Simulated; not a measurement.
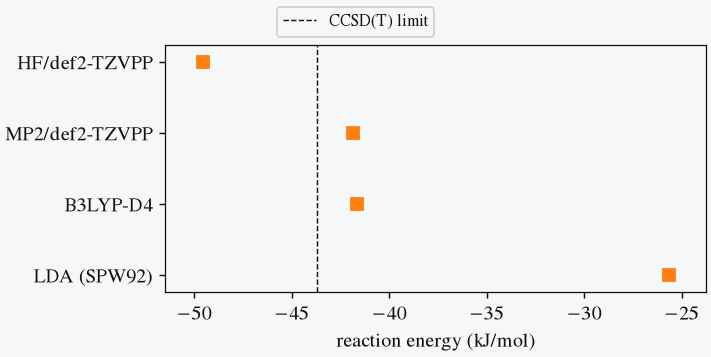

Electronic reaction energy of CH₄BFSe (C[Se]BF) + GaH₃ ([GaH3]) → CH₅GaSe (C[Se][GaH2]) + BH₂F (BF) (SMILES in brackets) at several levels (functionals in def2-TZVPP unless a basis is named), isolated molecules at PBE0-D4 triple-zeta geometries, minima by their frequencies, no zero-point or thermal terms. The line is frozen-core CCSD(T) at the basis limit (MP2 extrapolated from triple and quadruple zeta, plus CCSD(T) less MP2 in a smaller set). The distance of MP2/def2-TZVPP to the limit includes basis error. The limit lies 4.0 kJ/mol from CCSD(T)/def2-TZVPP, so the line itself is uncertain by a part of that.

Q: What range do the values span, the line included?

A: From −49.6 kJ/mol (HF/def2-TZVPP) to −25.7 kJ/mol (LDA (SPW92)).

Q: Which level comes closest to the line (CCSD(T) limit), and which misses most?

A: Closest MP2/def2-TZVPP (−41.9 kJ/mol), against −43.7 kJ/mol; farthest LDA (SPW92) (−25.7 kJ/mol).

Note: no scalar relativity up to krypton; outer-core shells are correlated without core-valence functions, which makes the correlated values less sure; one conformer of each flexible molecule.
